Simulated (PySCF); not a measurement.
## Run report: C₅H₆FN, excited-state calculation

System: C₅H₆FN.
Method: TDDFT B97-2/aug-pcSseg-1, vertical, gas phase, core orbitals frozen in the response (PySCF 2.14.0).

The geometry comes from this level: GFN2-xTB. It belongs to a series of runs on one base structure; here: B97-2/aug-pcSseg-1; 3 states.

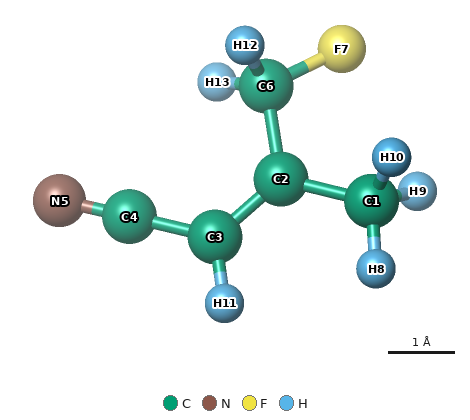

Figure 1. The structure (ball-and-stick view, seen at a tilt; atoms are numbered from 1 in the order of the input). Bond lengths as drawn: C–C 1.34 to 1.50 Å, C–F 1.37 Å, C–H 1.08 to 1.10 Å and C–N 1.15 Å.

**Input file**
```
{"job": {"kind": "uv", "xc": "B97-2", "basis": "aug-pcSseg-1", "nstates": 3, "ntriplets": 0, "tda": false}, "charge": 0, "multiplicity": 1}
C     -1.593794     0.102968    -0.487815
C     -0.164435     0.093342    -0.071705
C      0.599353     1.191977    -0.064173
C      1.950833     1.188545     0.322273
N      3.054765     1.196966     0.635602
C      0.388307    -1.229604     0.381972
F     -0.282399    -2.277148    -0.195115
H     -1.922085     1.102029    -0.760710
H     -1.732204    -0.566198    -1.337231
H     -2.218758    -0.275529     0.321198
H      0.202496     2.154543    -0.356103
H      0.266258    -1.342066     1.467837
H      1.447276    -1.339338     0.126244
```

The first line tells a small driver script what to run in PySCF; the rest is the geometry in Å.

Command:
```bash
OMP_NUM_THREADS=1 python <driver script> task.json out
```

**Log**
```
coarse grid: 11304 points
cycle   1  E = -348.4433175119  dE =  8.876e-01  |g| = 6.172e-01  |ddm| = 8.925e+00
cycle   2  E = -348.2461045342  dE =  1.972e-01  |g| = 1.162e+00  |ddm| = 3.003e+00
cycle   3  E = -348.5109508743  dE = -2.648e-01  |g| = 2.137e-01  |ddm| = 2.145e+00
cycle   4  E = -348.5204449801  dE = -9.494e-03  |g| = 6.619e-02  |ddm| = 4.373e-01
cycle   5  E = -348.5212321654  dE = -7.872e-04  |g| = 1.986e-02  |ddm| = 1.329e-01
cycle   6  E = -348.5213117069  dE = -7.954e-05  |g| = 4.592e-03  |ddm| = 4.556e-02
cycle   7  E = -348.5213159604  dE = -4.254e-06  |g| = 2.022e-03  |ddm| = 1.425e-02
final grid: 110872 points
cycle   8  E = -348.5574051775  dE = -6.359e-05  |g| = 8.842e-03  |ddm| = 2.654e-01
cycle   9  E = -348.5573842173  dE =  2.096e-05  |g| = 1.347e-02  |ddm| = 3.815e-02
cycle  10  E = -348.5574182057  dE = -3.399e-05  |g| = 1.190e-03  |ddm| = 2.471e-02
cycle  11  E = -348.5574185196  dE = -3.139e-07  |g| = 4.330e-04  |ddm| = 2.792e-03
cycle  12  E = -348.5574185522  dE = -3.262e-08  |g| = 1.535e-04  |ddm| = 9.413e-04
cycle  13  E = -348.5574185565  dE = -4.275e-09  |g| = 7.649e-05  |ddm| = 3.681e-04
cycle  14  E = -348.5574185577  dE = -1.249e-09  |g| = 1.198e-05  |ddm| = 1.242e-04
cycle  15  E = -348.5574185577  dE = -3.411e-11  |g| = 1.699e-06  |ddm| = 3.644e-05
```

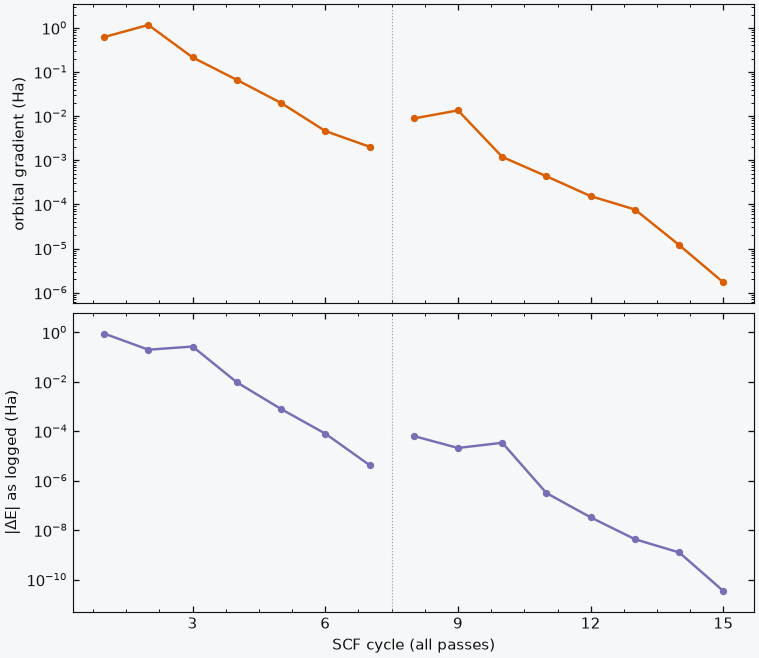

Figure 2. Convergence of the self-consistent field: orbital gradient and size of the energy change against the SCF cycle. The dotted line marks the change from a coarse to the final integration grid. The first 7 cycles use a coarse grid, the final grid takes over at cycle 8, and the field converges after 15 cycles in all.

```
converged SCF energy = -348.5574185577

Static polarisability (au): isotropic 67.885, principal 46.975 61.548 95.132

Singlet excitations
state   eV       nm        f      main configurations
  1   5.9040    210.0   0.37119   H->L 0.90
  2   6.3264    196.0   0.02357   H-1->L 0.92
  3   6.5245    190.0   0.00040   H->L+1 0.71, H->L+2 0.15, H->L+5 0.08
```

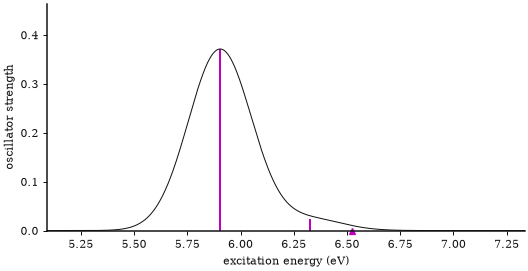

Figure 3. Computed excitations as sticks (degenerate states added up, dark ones marked on the axis), with a Gaussian envelope of 0.35 eV full width at half maximum, scaled to the tallest. Of the 3 states the lowest lies at 5.90 eV (f = 0.371); the strongest line is at 5.90 eV, or 210 nm (f = 0.371).

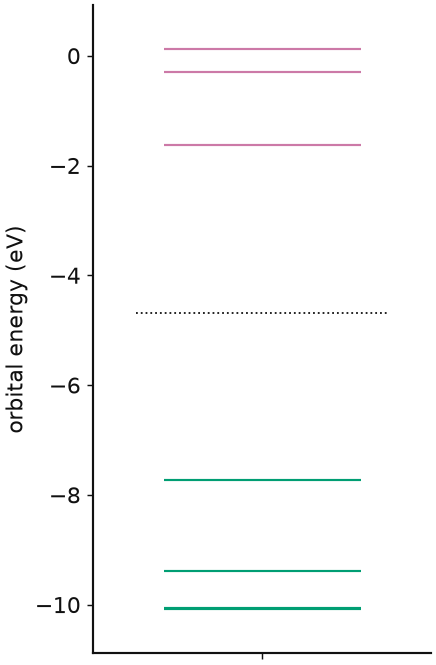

Figure 4. Orbital energies near the frontier; the dotted line parts filled from empty levels, and levels within 0.02 eV of each other stand side by side. Highest filled −7.72 eV, lowest empty −1.63 eV, 6.09 eV apart.

**Summary**

```json
{"quantity": "outcome", "value": "converged"}
{"quantity": "total energy", "value": "−348.557419 hartree"}
{"quantity": "HOMO", "value": "−7.72 eV"}
{"quantity": "LUMO", "value": "−1.63 eV"}
{"quantity": "dipole moment", "value": "3.80 D"}
{"quantity": "mean polarisability", "value": "67.89 a.u."}
{"quantity": "lowest excitation", "value": "5.90 eV"}
{"quantity": "hardware", "value": "1 CPU thread, shared host"}
{"quantity": "wall time", "value": "28 s"}
{"quantity": "peak memory", "value": "0.88 GiB"}
```

Settings chosen away from the usual ones: B97-2/aug-pcSseg-1; 3 states.

Hardware used: one thread of Arm Neoverse V1. The machine was shared with other jobs.
